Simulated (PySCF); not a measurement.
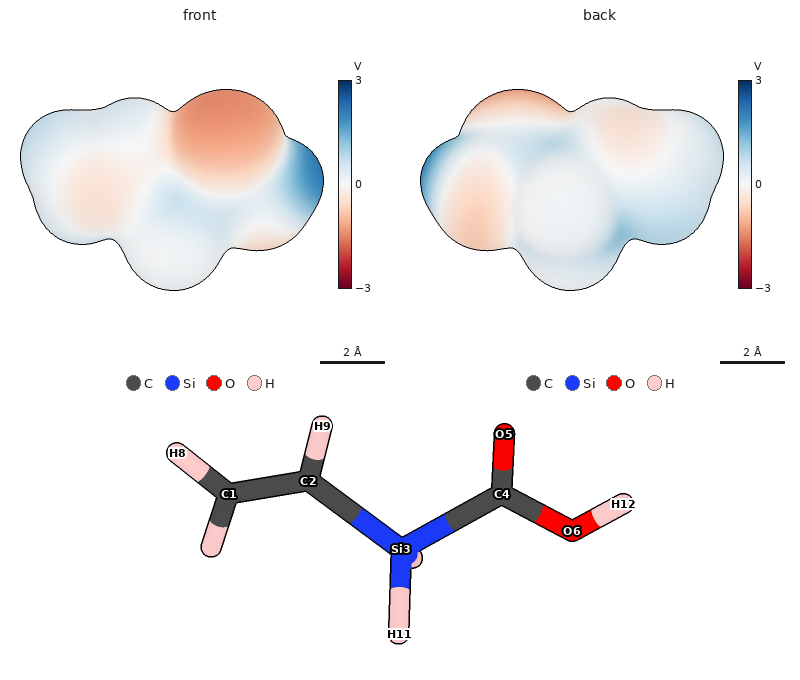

The picture shows: C3H6O2Si (SMILES C=C[SiH2]C(=O)O). The molecular electrostatic potential painted on the density surface at 0.001 e/bohr³, seen from the front and from behind; the colour scale runs from red (negative) to blue (positive). The bare structure is drawn below in the same view.

Geometry: GFN2-xTB.

Method: PBE0/pcSseg-1, SCF density, gas phase, non-relativistic (PySCF).

Input

```
{"job": {"kind": "nmr", "xc": "PBE0", "basis": "pcSseg-1"}, "charge": 0, "multiplicity": 1}
C      2.422660    -0.132306    -0.713159
C      1.183053    -0.489752    -0.410253
Si    -0.125353     0.663610     0.292059
C     -1.757296    -0.343706     0.367310
O     -1.889599    -1.528859     0.189064
O     -2.797931     0.444204     0.669566
H      2.770242     0.878596    -0.573336
H      3.146643    -0.825767    -1.113248
H      0.889457    -1.520785    -0.574198
H     -0.386048     1.836150    -0.546808
H      0.168686     1.088082     1.665383
H     -3.623317    -0.070152     0.721592
```

Run with:

```sh
OMP_NUM_THREADS=1 python probes_run.py task.json out
```

Which sites attract a positive test charge, and which a negative one?

Answer. A positive charge is drawn to the negative regions and a negative charge to the positive ones. The most negative region (about −1.4 V) lies over O5, the most positive (about +2.0 V) over H12. O5 is a likely acceptor of a hydrogen bond.

How polar is the molecule by this calculation?

Answer. Its dipole moment is 1.29 D.

Run time: the PBE0/pcSseg-1 NMR shielding run behind this (12 atoms in its input) took 26 s of wall time on one thread of Arm Neoverse N1, with a peak memory of 0.67 GiB. The host was shared with other jobs.
